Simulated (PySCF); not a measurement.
# PBE0/STO-3G run of AlH2I (SMILES [H][Al]([H])[I])

Aim: the vertical singlet–triplet gap of AlH2I at PBE0/STO-3G, from 2 runs. Input form: a Python script.

Program for the calculation: PySCF 2.14.0.

14 further runs of the same task are left out: 1 that didn't finish, 13 set aside as unsound or not needed.

## (1) Starting point

AlH2I: 4 atoms, total charge 0, spin state singlet. SMILES: `[H][Al]([H])[I]`. Geometry: a GFN2-xTB relaxation, a rough one for these elements and not checked as a minimum.

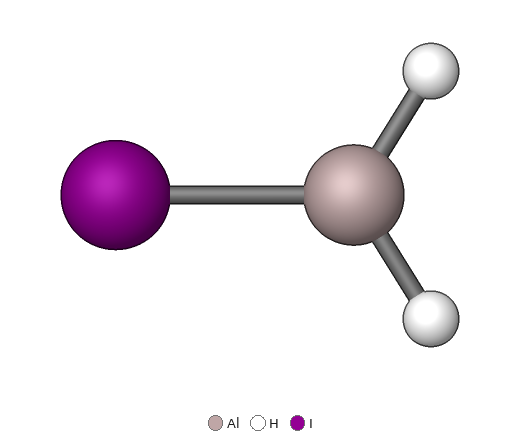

Viewed from a chosen angle; aluminium light grey, hydrogen white, iodine purple.

## (2) A single-point energy at PBE0/STO-3G

run.py

```python
from pyscf import gto, dft

mol = gto.Mole()
mol.atom = [
    ('Al', (0.113430, 0.189630, 0.001250)),
    ('H', (1.649170, 0.216880, 0.010570)),
    ('H', (-0.589150, 1.555320, -0.022240)),
    ('I', (-1.173450, -1.961840, 0.010420)),
]
mol.verbose = 3
mol.basis = 'sto-3g'
mol.max_memory = 1860
mol.build()

calc0 = dft.RKS(mol)
calc0.xc = 'pbe0'
calc0.grids.level = 5
calc0.conv_tol = 1e-10
calc0.kernel()
if not calc0.converged:
    calc0 = calc0.newton().run(calc0.mo_coeff, calc0.mo_occ)

etot = calc0.e_tot
print('E = %.10f Eh' % etot)
```

On the command line:

```bash
OMP_NUM_THREADS=1 python run.py
```

The program printed:

```text
converged SCF energy = -7093.19424665456
E = -7093.1942466546 Eh
```

It took 3.3 s on 1 thread of Arm Neoverse V1, shared host; peak memory 0.25 GiB.

## (3) The triplet

job.py

```python
from pyscf import gto, dft

mol = gto.M(
    atom='''
Al       0.113430       0.189630       0.001250
H        1.649170       0.216880       0.010570
H       -0.589150       1.555320      -0.022240
I       -1.173450      -1.961840       0.010420
''',
    charge=0,
    basis='sto-3g',
    max_memory=1860,
    verbose=3,
    spin=2,
)

myscf = dft.UKS(mol)
myscf.xc = 'pbe0'
myscf.conv_tol = 1e-10
myscf.grids.level = 5
myscf.kernel()
if not myscf.converged:
    myscf = myscf.newton().run(myscf.mo_coeff, myscf.mo_occ)

e_final = myscf.e_tot
print('E = %.10f Eh' % e_final)
```

On the command line:

```bash
OMP_NUM_THREADS=1 python job.py
```

The program printed:

```text
WARN: HOMO -0.120603590263153 >= LUMO -0.439124050075347

WARN: HOMO 0.0590762787169939 >= LUMO -0.0410653628696133

WARN: HOMO 0.0952949489600439 >= LUMO -0.104468557969835

WARN: HOMO 0.0989681386671641 >= LUMO -0.122775970633703

WARN: HOMO 0.104217218031125 >= LUMO -0.120931305846533

WARN: HOMO 0.101150274149851 >= LUMO -0.121614996387682

WARN: HOMO 0.0997810837787431 >= LUMO -0.123005818376428

WARN: HOMO 0.100148803067354 >= LUMO -0.122400952605581

WARN: HOMO 0.0887217584990511 >= LUMO -0.113436863342511

WARN: HOMO 0.0860666811205154 >= LUMO -0.110818705792282

WARN: HOMO 0.0863773356903148 >= LUMO -0.111205319086908

WARN: HOMO 0.0865143492977122 >= LUMO -0.111479629682672

WARN: HOMO 0.0880525833710651 >= LUMO -0.111160816225633

WARN: HOMO 0.0872631128292534 >= LUMO -0.109884736618498

WARN: HOMO 0.0873992262811728 >= LUMO -0.109860323256079

WARN: HOMO 0.0869532134763982 >= LUMO -0.10968065274616

WARN: HOMO 0.103957745742142 >= LUMO -0.117316528704273

WARN: HOMO 0.095353562166759 >= LUMO -0.112963243084333

WARN: HOMO 0.0884562028107619 >= LUMO -0.108362238745019

WARN: HOMO 0.092335677227861 >= LUMO -0.109516180388727

WARN: HOMO 0.0968812179144861 >= LUMO -0.110900173355268

WARN: HOMO 0.0983656662644357 >= LUMO -0.111453893460447

WARN: HOMO 0.101425522159739 >= LUMO -0.112498161495442

WARN: HOMO 0.100536762036618 >= LUMO -0.112211757283712

WARN: HOMO 0.100488128007846 >= LUMO -0.112199145131466

WARN: HOMO 0.100443032705931 >= LUMO -0.112181682078811

WARN: HOMO 0.10044910207028 >= LUMO -0.112184208467829

WARN: HOMO 0.10045032881692 >= LUMO -0.112184639918456

WARN: HOMO 0.100451249581993 >= LUMO -0.112184852347737

WARN: HOMO 0.100450672722891 >= LUMO -0.112184606175786

WARN: HOMO 0.100450716723144 >= LUMO -0.112184634578869

converged SCF energy = -7092.91889512592  <S^2> = 2.0052856  2S+1 = 3.0035217
E = -7092.9188951259 Eh
```

Wall time 14 s (1 thread of Arm Neoverse V1, shared host); peak memory 0.25 GiB.

## (4) Summary of results

At PBE0/STO-3G:

| quantity | value |
| --- | --- |
| singlet: total energy | -7093.19425 Eh |
| singlet: dipole moment | 2.64 D |
| singlet: HOMO energy | -4.59 eV |
| singlet: LUMO energy | 3.13 eV |
| singlet: HOMO–LUMO gap | 7.72 eV |
| triplet: total energy | -7092.91890 Eh |
| triplet: dipole moment | 0.31 D |
| triplet: ⟨S²⟩ | 2.005 |
| vertical energy of the triplet above the singlet | 7.493 eV |

In words: At this shape the triplet lies 7.49 eV (723 kJ/mol) above the singlet. In a minimal basis such a difference can be off by several eV, whatever the method. Mulliken charges (singlet) run from -0.33 on I4 to +0.74 on Al1. Relativity is left out (singlet) although the molecule holds a heavy atom. Mulliken charges (triplet) run from -0.21 on H2 to +0.50 on Al1; they depend strongly on the basis. Relativity is left out (triplet) although the molecule holds a heavy atom.
